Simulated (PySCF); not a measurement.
# C3H8O2Si: core binding energies at several levels of theory

Aim: compute the core binding energies of C3H8O2Si (`COC(=O)C[SiH3]`) at several levels, and see how far they spread and what each costs.

The runs use PySCF 2.14.0, with density-fitted response routines of our own; the level of theory stands in each step. All values are computed, except where a source is named. Atoms count from 0, in the outputs and in this text.

**1. The starting structure**

14 atoms, charge 0, multiplicity 1; geometry from: PBE0-D3(BJ)/def2-SVP.

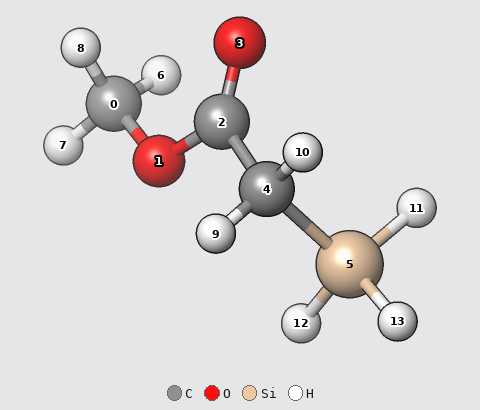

As it starts; carbon grey, oxygen red, silicon light orange, hydrogen white, atoms numbered.

**2. X-ray photoelectron lines: SCAN, X2C**

The job: settings as JSON, then the geometry in Å.

```
{"job": {"kind": "xps"}, "charge": 0, "multiplicity": 1}
C      2.399377     0.424891     0.247974
O      1.060423     0.405405     0.708205
C      0.378980    -0.728347     0.478032
O      0.855956    -1.679628    -0.081970
C     -1.030257    -0.619934     0.971772
Si    -2.127913     0.454287    -0.144661
H      2.439687     0.322491    -0.846900
H      2.816422     1.392198     0.551652
H      2.979532    -0.397276     0.692003
H     -1.042967    -0.160166     1.972131
H     -1.457899    -1.630383     1.027393
H     -2.070696    -0.046425    -1.549846
H     -1.674672     1.875021    -0.106896
H     -3.534406     0.373358     0.351754
```

Method: delta-SCF UKS SCAN, pcX-2 on the ionised atom, pcseg-1 elsewhere, spin-free X2C.

Launch:

```sh
OMP_NUM_THREADS=1 python probes_run.py task.json out
```

The driver reads the jobs from task.json and runs them one after another.

Output:

```text
ground state, core basis on atom 0 (C), 159 functions
  cycle   1  E = -559.47775562  |g| = 8.23e-01
  cycle   2  E = -559.03506590  |g| = 1.68e+00
  cycle   3  E = -559.58130009  |g| = 3.84e-01
  cycle   4  E = -559.61055514  |g| = 1.04e-01
  cycle   5  E = -559.61215485  |g| = 4.22e-02
  cycle   6  E = -559.61255211  |g| = 9.08e-03
  cycle   7  E = -559.61257348  |g| = 2.18e-03
  cycle   8  E = -559.61257281  |g| = 8.06e-04
  cycle   9  E = -559.61257269  |g| = 1.08e-04
  E(ground) = -559.65763239 Eh
hole in C 1s of atom 0
  cycle   1  E = -548.31316302  |g| = 1.50e+00
  cycle   2  E = -545.80860484  |g| = 2.41e+00
  cycle   3  E = -548.43286832  |g| = 9.77e-01
  cycle   4  E = -548.73037627  |g| = 5.77e-01
  cycle   5  E = -548.84211498  |g| = 2.20e-01
  cycle   6  E = -548.85412594  |g| = 1.40e-01
  cycle   7  E = -548.86163910  |g| = 1.25e-02
  cycle   8  E = -548.86172720  |g| = 5.34e-03
  cycle   9  E = -548.86174973  |g| = 2.72e-03
  cycle  10  E = -548.86175482  |g| = 1.68e-03
  cycle  11  E = -548.86175704  |g| = 5.16e-04
  cycle  12  E = -548.86175709  |g| = 1.80e-04
  E(ion) = -548.90577145 Eh   <S^2> = 0.7730   hole on atom = 1.000   binding energy = 292.573 eV
ground state, core basis on atom 1 (O), 159 functions
  cycle   1  E = -559.64093038  |g| = 9.74e-02
  cycle   2  E = -559.64008296  |g| = 7.67e-02
  cycle   3  E = -559.64003654  |g| = 7.87e-02
  cycle   4  E = -559.64111991  |g| = 1.80e-02
  cycle   5  E = -559.64118208  |g| = 2.41e-03
  cycle   6  E = -559.64118419  |g| = 3.87e-04
  E(ground) = -559.68466093 Eh
hole in O 1s of atom 1
  cycle   1  E = -538.99119913  |g| = 2.23e+00
  cycle   2  E = -537.91607950  |g| = 2.59e+00
  cycle   3  E = -539.45956727  |g| = 9.49e-01
  cycle   4  E = -539.62663817  |g| = 7.03e-01
  cycle   5  E = -539.81368928  |g| = 1.02e-01
  cycle   6  E = -539.81685545  |g| = 5.26e-02
  cycle   7  E = -539.81834903  |g| = 8.82e-03
  cycle   8  E = -539.81837911  |g| = 2.31e-03
  cycle   9  E = -539.81838055  |g| = 8.78e-04
  cycle  10  E = -539.81838105  |g| = 2.34e-04
  E(ion) = -539.86191368 Eh   <S^2> = 0.7627   hole on atom = 1.000   binding energy = 539.404 eV
ground state, core basis on atom 2 (C), 159 functions
  cycle   1  E = -559.61876283  |g| = 8.74e-02
  cycle   2  E = -559.61611167  |g| = 1.36e-01
  cycle   3  E = -559.61934333  |g| = 3.36e-02
  cycle   4  E = -559.61942958  |g| = 2.70e-02
  cycle   5  E = -559.61956975  |g| = 1.17e-03
  cycle   6  E = -559.61956970  |g| = 2.89e-04
  E(ground) = -559.66495048 Eh
hole in C 1s of atom 2
  cycle   1  E = -548.24765719  |g| = 1.51e+00
  cycle   2  E = -545.52656591  |g| = 2.53e+00
  cycle   3  E = -548.57496004  |g| = 6.02e-01
  cycle   4  E = -548.61726348  |g| = 6.52e-01
  cycle   5  E = -548.75004454  |g| = 3.46e-01
  cycle   6  E = -548.79491503  |g| = 1.03e-01
  cycle   7  E = -548.79850612  |g| = 3.15e-02
  cycle   8  E = -548.79891208  |g| = 1.03e-02
  cycle   9  E = -548.79896858  |g| = 3.04e-03
  cycle  10  E = -548.79897524  |g| = 1.17e-03
  cycle  11  E = -548.79897826  |g| = 6.07e-04
  cycle  12  E = -548.79897785  |g| = 2.68e-04
  E(ion) = -548.84301525 Eh   <S^2> = 0.7786   hole on atom = 1.000   binding energy = 294.480 eV
ground state, core basis on atom 3 (O), 159 functions
  cycle   1  E = -559.64018502  |g| = 9.86e-02
  cycle   2  E = -559.63867104  |g| = 9.85e-02
  cycle   3  E = -559.63924321  |g| = 8.13e-02
  cycle   4  E = -559.64046213  |g| = 7.29e-03
  cycle   5  E = -559.64047324  |g| = 8.22e-04
  cycle   6  E = -559.64047378  |g| = 4.48e-04
  E(ground) = -559.68345143 Eh
hole in O 1s of atom 3
  cycle   1  E = -539.05467898  |g| = 2.22e+00
  cycle   2  E = -538.44065297  |g| = 2.30e+00
  cycle   3  E = -539.70211558  |g| = 6.88e-01
  cycle   4  E = -539.72157711  |g| = 6.46e-01
  cycle   5  E = -539.87913487  |g| = 1.07e-01
  cycle   6  E = -539.88340948  |g| = 5.70e-02
  cycle   7  E = -539.88520746  |g| = 8.11e-03
  cycle   8  E = -539.88523333  |g| = 3.74e-03
  cycle   9  E = -539.88523863  |g| = 1.32e-03
  cycle  10  E = -539.88523930  |g| = 4.92e-04
  E(ion) = -539.92982164 Eh   <S^2> = 0.7638   hole on atom = 1.000   binding energy = 537.524 eV
ground state, core basis on atom 4 (C), 159 functions
  cycle   1  E = -559.61223498  |g| = 8.34e-02
  cycle   2  E = -559.60857348  |g| = 1.51e-01
  cycle   3  E = -559.61277129  |g| = 3.23e-02
  cycle   4  E = -559.61293159  |g| = 1.61e-02
  cycle   5  E = -559.61298239  |g| = 1.93e-03
  cycle   6  E = -559.61298028  |g| = 4.41e-04
  E(ground) = -559.65825755 Eh
hole in C 1s of atom 4
  cycle   1  E = -548.35384804  |g| = 1.51e+00
  cycle   2  E = -547.41736489  |g| = 2.01e+00
  cycle   3  E = -548.79132156  |g| = 5.82e-01
  cycle   4  E = -548.81243434  |g| = 5.41e-01
  cycle   5  E = -548.91831661  |g| = 1.46e-01
  cycle   6  E = -548.92537766  |g| = 6.38e-02
  cycle   7  E = -548.92687126  |g| = 8.09e-03
  cycle   8  E = -548.92690014  |g| = 4.21e-03
  cycle   9  E = -548.92691079  |g| = 1.09e-03
  cycle  10  E = -548.92691268  |g| = 6.04e-04
  cycle  11  E = -548.92691210  |g| = 2.46e-04
  E(ion) = -548.97118686 Eh   <S^2> = 0.7679   hole on atom = 1.000   binding energy = 290.810 eV
ground state, core basis on atom 5 (Si), 170 functions
  cycle   1  E = -559.70542246  |g| = 2.87e-01
  cycle   2  E = -559.70549705  |g| = 3.59e-02
  cycle   3  E = -559.70549235  |g| = 2.62e-02
  cycle   4  E = -559.70557378  |g| = 9.93e-03
  cycle   5  E = -559.70559078  |g| = 2.97e-03
  cycle   6  E = -559.70559360  |g| = 4.46e-04
  E(ground) = -559.70913268 Eh
hole in Si 1s of atom 5
  cycle   1  E = -490.77535543  |g| = 4.35e+00
  cycle   2  E = -490.37749799  |g| = 2.34e+00
  cycle   3  E = -490.85893103  |g| = 1.34e+00
  cycle   4  E = -491.71513323  |g| = 5.44e-01
  cycle   5  E = -491.75369823  |g| = 4.24e-01
  cycle   6  E = -491.82900647  |g| = 8.28e-02
  cycle   7  E = -491.83089353  |g| = 4.27e-02
  cycle   8  E = -491.83160388  |g| = 1.19e-02
  cycle   9  E = -491.83166751  |g| = 2.60e-03
  cycle  10  E = -491.83167065  |g| = 6.63e-04
  cycle  11  E = -491.83167126  |g| = 1.85e-04
  E(ion) = -491.84305992 Eh   <S^2> = 0.7524   hole on atom = 1.000   binding energy = 1846.730 eV
hole in Si 2p of atom 5
  cycle   1  E = -555.43353979  |g| = 1.23e+00
  cycle   2  E = -555.12847111  |g| = 1.23e+00
  cycle   3  E = -555.61098338  |g| = 5.62e-01
  cycle   4  E = -555.72933667  |g| = 2.54e-01
  cycle   5  E = -555.74833548  |g| = 1.25e-01
  cycle   6  E = -555.75474671  |g| = 2.94e-02
  cycle   7  E = -555.75506829  |g| = 1.08e-02
  cycle   8  E = -555.75510852  |g| = 3.87e-03
  cycle   9  E = -555.75511596  |g| = 1.09e-03
  cycle  10  E = -555.75511667  |g| = 3.49e-04
  E(ion) = -555.77024304 Eh   <S^2> = 0.7525   hole on atom = 1.002   binding energy = 107.183 eV
  2p3/2 = 106.968 eV   2p1/2 = 107.591 eV
```

Wall time 52 s (1 thread of Arm Neoverse V1, shared host); peak memory 0.63 GiB.

The holes in one table. −ε is the ground-state orbital energy:

```
       hole  stands for                            environment  ΔSCF (eV; 2p as the shell's mean)  −ε (eV)   ⟨S²⟩
  C1s on C0          C0              methyl carbon bonded to O                             292.57    275.1  0.773
  O1s on O1          O1                    ester alkoxy oxygen                             539.40    517.9  0.763
  C1s on C2          C2                  ester carbonyl carbon                             294.48    277.1  0.779
  O1s on O3          O3                  ester carbonyl oxygen                             537.52    516.1  0.764
  C1s on C4          C4  sp3 CH2 bonded to Si, α to a carbonyl                             290.81    274.0  0.768
Si1s on Si5         Si5               silicon bonded to C, 3 H                            1846.73   1793.5  0.752
Si2p on Si5         Si5               silicon bonded to C, 3 H                             107.18     96.3  0.753
```

With the spin-orbit splitting: Si5 2p3/2 106.97, 2p1/2 107.59 eV. The table gives each 2p level as the mean over the whole 2p shell (two parts 2p3/2, one part 2p1/2), which differs a little from the single hole in the log.

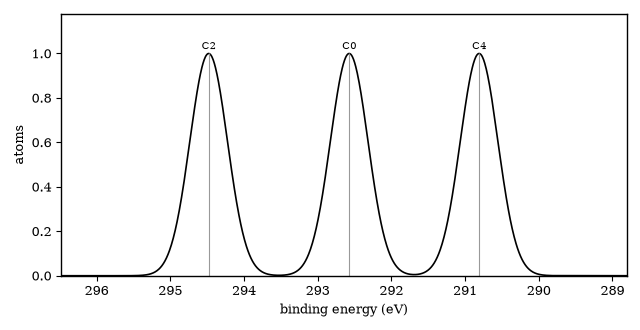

The C1s photoelectron lines, weighted by the number of atoms. Lines are broadened to a width of 0.60 eV (Gaussian).

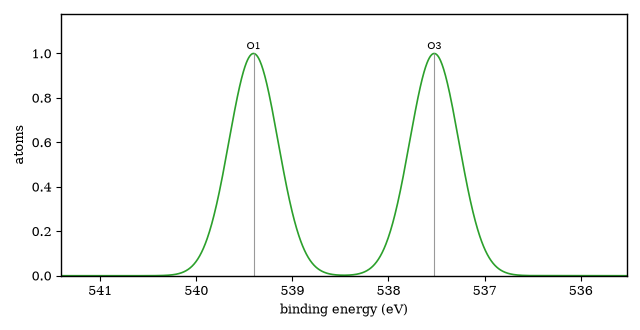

The O1s photoelectron lines, weighted by the number of atoms. Lines are broadened to a width of 0.60 eV (Gaussian).

**3. X-ray photoelectron lines: B3LYP, X2C**

Settings changed since step 2:

```diff
@@ -1,2 +1,2 @@
-{"job": {"kind": "xps"}, "charge": 0, "multiplicity": 1}
+{"job": {"kind": "xps", "xc": "B3LYP"}, "charge": 0, "multiplicity": 1}
 C      2.399377     0.424891     0.247974
```

Level: delta-SCF UKS B3LYP, pcX-2 on the ionised atom, pcseg-1 elsewhere, spin-free X2C.

Output:

```text
ground state, core basis on atom 0 (C), 159 functions
  cycle   1  E = -559.61224765  |g| = 8.77e-01
  cycle   2  E = -559.22317246  |g| = 1.67e+00
  cycle   3  E = -559.74535490  |g| = 2.89e-01
  cycle   4  E = -559.76083303  |g| = 9.07e-02
  cycle   5  E = -559.76215978  |g| = 2.64e-02
  cycle   6  E = -559.76231486  |g| = 5.45e-03
  cycle   7  E = -559.76232323  |g| = 1.20e-03
  cycle   8  E = -559.76232303  |g| = 3.84e-04
  E(ground) = -559.76233890 Eh
hole in C 1s of atom 0
  cycle   1  E = -548.46466079  |g| = 1.50e+00
  cycle   2  E = -546.85452194  |g| = 2.24e+00
  cycle   3  E = -548.82455591  |g| = 6.50e-01
  cycle   4  E = -548.91618988  |g| = 4.97e-01
  cycle   5  E = -549.00022678  |g| = 1.30e-01
  cycle   6  E = -549.00503927  |g| = 7.25e-02
  cycle   7  E = -549.00704992  |g| = 7.56e-03
  cycle   8  E = -549.00707642  |g| = 3.14e-03
  cycle   9  E = -549.00708363  |g| = 1.25e-03
  cycle  10  E = -549.00708443  |g| = 5.40e-04
  cycle  11  E = -549.00708423  |g| = 1.76e-04
  E(ion) = -549.00715281 Eh   <S^2> = 0.7611   hole on atom = 1.000   binding energy = 292.664 eV
ground state, core basis on atom 1 (O), 159 functions
  cycle   1  E = -559.78952531  |g| = 6.75e-02
  cycle   2  E = -559.78928490  |g| = 4.57e-02
  cycle   3  E = -559.78932456  |g| = 4.26e-02
  cycle   4  E = -559.78962268  |g| = 8.49e-03
  cycle   5  E = -559.78963696  |g| = 8.94e-04
  cycle   6  E = -559.78963775  |g| = 2.07e-04
  E(ground) = -559.78950717 Eh
hole in O 1s of atom 1
  cycle   1  E = -539.15341156  |g| = 2.24e+00
  cycle   2  E = -538.35622265  |g| = 2.47e+00
  cycle   3  E = -539.75360301  |g| = 7.69e-01
  cycle   4  E = -539.84226739  |g| = 5.97e-01
  cycle   5  E = -539.97305840  |g| = 6.43e-02
  cycle   6  E = -539.97432391  |g| = 2.89e-02
  cycle   7  E = -539.97475166  |g| = 4.04e-03
  cycle   8  E = -539.97475818  |g| = 1.33e-03
  cycle   9  E = -539.97475985  |g| = 3.48e-04
  E(ion) = -539.97462359 Eh   <S^2> = 0.7575   hole on atom = 1.000   binding energy = 539.190 eV
ground state, core basis on atom 2 (C), 159 functions
  cycle   1  E = -559.76799618  |g| = 6.59e-02
  cycle   2  E = -559.76720645  |g| = 8.42e-02
  cycle   3  E = -559.76845151  |g| = 1.51e-02
  cycle   4  E = -559.76847724  |g| = 9.33e-03
  cycle   5  E = -559.76849356  |g| = 1.86e-03
  cycle   6  E = -559.76849433  |g| = 1.76e-04
  E(ground) = -559.76851546 Eh
hole in C 1s of atom 2
  cycle   1  E = -548.39736164  |g| = 1.52e+00
  cycle   2  E = -545.90893984  |g| = 2.43e+00
  cycle   3  E = -548.74038931  |g| = 5.71e-01
  cycle   4  E = -548.83525272  |g| = 5.21e-01
  cycle   5  E = -548.91557329  |g| = 2.51e-01
  cycle   6  E = -548.93787231  |g| = 8.02e-02
  cycle   7  E = -548.94012211  |g| = 1.74e-02
  cycle   8  E = -548.94024492  |g| = 5.29e-03
  cycle   9  E = -548.94026195  |g| = 1.84e-03
  cycle  10  E = -548.94026855  |g| = 9.71e-04
  cycle  11  E = -548.94027128  |g| = 4.53e-04
  E(ion) = -548.94022487 Eh   <S^2> = 0.7657   hole on atom = 1.000   binding energy = 294.653 eV
ground state, core basis on atom 3 (O), 159 functions
  cycle   1  E = -559.78903279  |g| = 7.14e-02
  cycle   2  E = -559.78830842  |g| = 7.25e-02
  cycle   3  E = -559.78888039  |g| = 4.43e-02
  cycle   4  E = -559.78922253  |g| = 5.29e-03
  cycle   5  E = -559.78922766  |g| = 4.50e-04
  E(ground) = -559.78917837 Eh
hole in O 1s of atom 3
  cycle   1  E = -539.21473255  |g| = 2.23e+00
  cycle   2  E = -538.75797389  |g| = 2.24e+00
  cycle   3  E = -539.93620813  |g| = 5.37e-01
  cycle   4  E = -539.94918298  |g| = 4.92e-01
  cycle   5  E = -540.03908440  |g| = 6.08e-02
  cycle   6  E = -540.04040440  |g| = 2.61e-02
  cycle   7  E = -540.04075972  |g| = 3.64e-03
  cycle   8  E = -540.04076546  |g| = 1.30e-03
  cycle   9  E = -540.04076605  |g| = 3.88e-04
  E(ion) = -540.04071397 Eh   <S^2> = 0.7575   hole on atom = 1.000   binding energy = 537.383 eV
ground state, core basis on atom 4 (C), 159 functions
  cycle   1  E = -559.76195491  |g| = 5.05e-02
  cycle   2  E = -559.76135740  |g| = 6.41e-02
  cycle   3  E = -559.76204872  |g| = 2.36e-02
  cycle   4  E = -559.76214159  |g| = 7.25e-03
  cycle   5  E = -559.76215246  |g| = 7.63e-04
  cycle   6  E = -559.76215268  |g| = 1.70e-04
  E(ground) = -559.76196416 Eh
hole in C 1s of atom 4
  cycle   1  E = -548.50830606  |g| = 1.52e+00
  cycle   2  E = -547.81873723  |g| = 1.87e+00
  cycle   3  E = -548.99434449  |g| = 4.53e-01
  cycle   4  E = -549.01094485  |g| = 4.11e-01
  cycle   5  E = -549.07131216  |g| = 7.81e-02
  cycle   6  E = -549.07329622  |g| = 3.36e-02
  cycle   7  E = -549.07370966  |g| = 4.45e-03
  cycle   8  E = -549.07371901  |g| = 1.44e-03
  cycle   9  E = -549.07372160  |g| = 4.46e-04
  E(ion) = -549.07349657 Eh   <S^2> = 0.7596   hole on atom = 1.000   binding energy = 290.848 eV
ground state, core basis on atom 5 (Si), 170 functions
  cycle   1  E = -559.82780473  |g| = 1.65e-01
  cycle   2  E = -559.82787985  |g| = 3.83e-02
  cycle   3  E = -559.82790934  |g| = 2.60e-02
  cycle   4  E = -559.82801911  |g| = 9.38e-03
  cycle   5  E = -559.82803587  |g| = 1.99e-03
  cycle   6  E = -559.82803764  |g| = 4.69e-04
  E(ground) = -559.82791405 Eh
hole in Si 1s of atom 5
  cycle   1  E = -490.93421500  |g| = 4.39e+00
  cycle   2  E = -491.29059661  |g| = 1.99e+00
  cycle   3  E = -491.82306757  |g| = 6.20e-01
  cycle   4  E = -491.93892450  |g| = 4.22e-01
  cycle   5  E = -491.99909055  |g| = 1.66e-01
  cycle   6  E = -492.01064115  |g| = 2.38e-02
  cycle   7  E = -492.01084485  |g| = 1.01e-02
  cycle   8  E = -492.01088408  |g| = 2.82e-03
  cycle   9  E = -492.01088806  |g| = 6.77e-04
  cycle  10  E = -492.01088780  |g| = 2.17e-04
  E(ion) = -492.01069361 Eh   <S^2> = 0.7519   hole on atom = 1.000   binding energy = 1845.401 eV
hole in Si 2p of atom 5
  cycle   1  E = -555.56247024  |g| = 1.22e+00
  cycle   2  E = -555.58732855  |g| = 9.65e-01
  cycle   3  E = -555.86642125  |g| = 2.22e-01
  cycle   4  E = -555.87887928  |g| = 1.67e-01
  cycle   5  E = -555.88838024  |g| = 4.74e-02
  cycle   6  E = -555.88935240  |g| = 1.05e-02
  cycle   7  E = -555.88940003  |g| = 2.25e-03
  cycle   8  E = -555.88940231  |g| = 9.75e-04
  cycle   9  E = -555.88940196  |g| = 3.62e-04
  E(ion) = -555.88924333 Eh   <S^2> = 0.7525   hole on atom = 1.002   binding energy = 107.177 eV
  2p3/2 = 106.964 eV   2p1/2 = 107.582 eV
```

It took 63 s on 1 thread of Arm Neoverse V1, shared host; peak memory 0.64 GiB.

Binding energies by hole, beside the orbital energy of the ground state; the difference holds orbital relaxation and, for a density functional, its self-interaction error:

```
       hole  stands for                            environment  ΔSCF (eV; 2p as the shell's mean)  −ε (eV)   ⟨S²⟩
  C1s on C0          C0              methyl carbon bonded to O                             292.66    278.5  0.761
  O1s on O1          O1                    ester alkoxy oxygen                             539.19    522.1  0.757
  C1s on C2          C2                  ester carbonyl carbon                             294.65    280.5  0.766
  O1s on O3          O3                  ester carbonyl oxygen                             537.38    520.5  0.758
  C1s on C4          C4  sp3 CH2 bonded to Si, α to a carbonyl                             290.85    277.3  0.760
Si1s on Si5         Si5               silicon bonded to C, 3 H                            1845.40   1803.1  0.752
Si2p on Si5         Si5               silicon bonded to C, 3 H                             107.17     99.0  0.752
```

With the spin-orbit splitting: Si5 2p3/2 106.96, 2p1/2 107.58 eV. The table gives each 2p level as the mean over the whole 2p shell (two parts 2p3/2, one part 2p1/2), which differs a little from the single hole in the log.

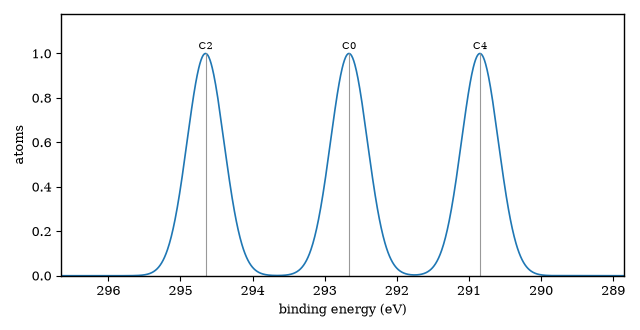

The C1s photoelectron lines, weighted by the number of atoms. Lines are broadened to a width of 0.60 eV (Gaussian).

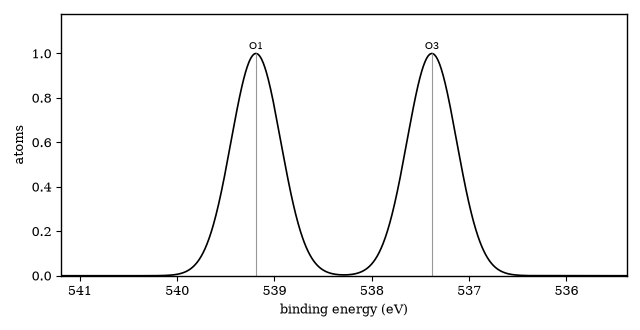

The O1s photoelectron lines, weighted by the number of atoms. Lines are broadened to a width of 0.60 eV (Gaussian).

(Part 1 of 4 ends here.)
